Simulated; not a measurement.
# Structure of GeCl₂

GeCl₂, trigonal, space group P3̄m1 (No. 164), with a = 3.851 Å and c = 6.280 Å. The picture shows the structure after relaxing cell and atoms with PBEsol.

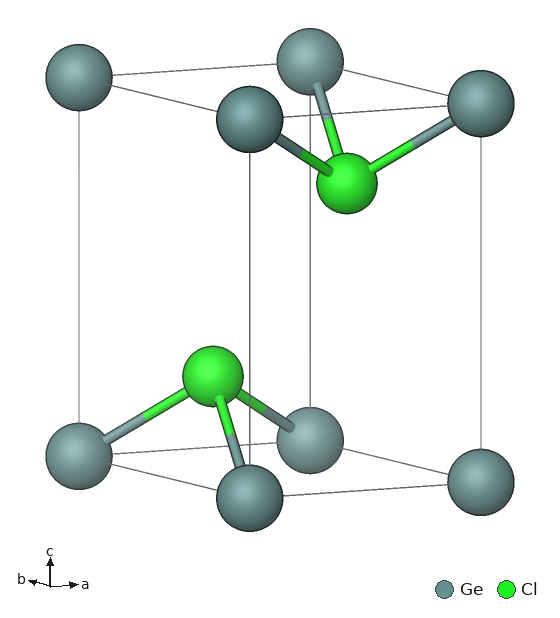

Thin lines mark the conventional cell.

Around each Ge lie six Cl, at the corners of an octahedron, 2.66 Å away. Around each Cl lie three Ge, 2.66 Å away. The bonds drawn link the atoms into layers; none run from one layer to the next.

The conventional cell holds 1 formula unit in 80.7 Å³, which makes a density of 2.95 g/cm³. The structure was constructed for the calculation and doesn't come from an experiment.

Cost of the run (cell relaxation, PBEsol, GeCl2, 3 atoms, k-mesh 9×9×6, cutoff 420 eV): 7 s of wall time on 2 threads of Arm Neoverse V2, shared host.
